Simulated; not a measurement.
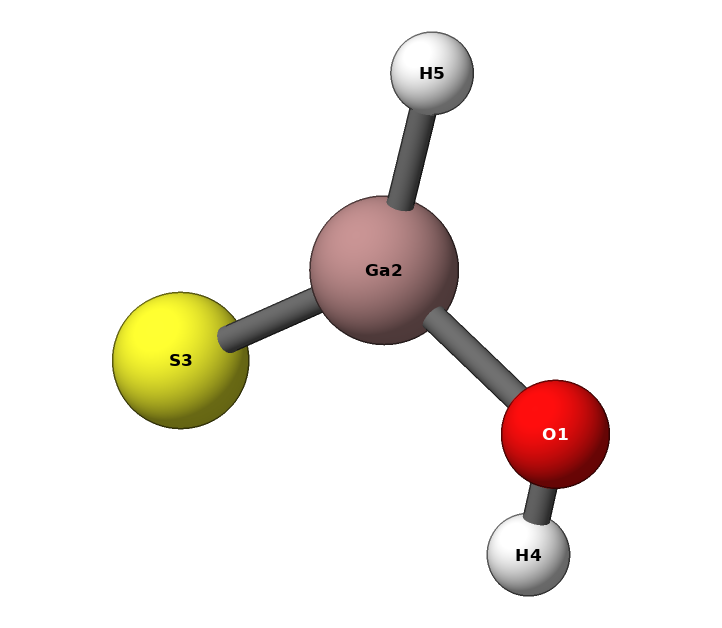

The atoms are numbered. Charge −1, singlet. The geometry was computed by an optimisation with PBE0-D4/def2-TZVPD. No frequency run is at hand to confirm it as a minimum.

What are the angles Ga2–O1–H4, O1–Ga2–S3, O1–Ga2–H5, S3–Ga2–H5?

```json
{"angle": "Ga2–O1–H4", "degrees": "106.4"}
{"angle": "O1–Ga2–S3", "degrees": "121.4"}
{"angle": "O1–Ga2–H5", "degrees": "105.2"}
{"angle": "S3–Ga2–H5", "degrees": "133.4"}
```

Run time: the PBE0-D4/def2-TZVPD relaxation behind this (5 atoms in its input) needed 20 s of wall time on 2 threads of Intel Xeon 6975P-C. The host was shared, and the program was a development build.
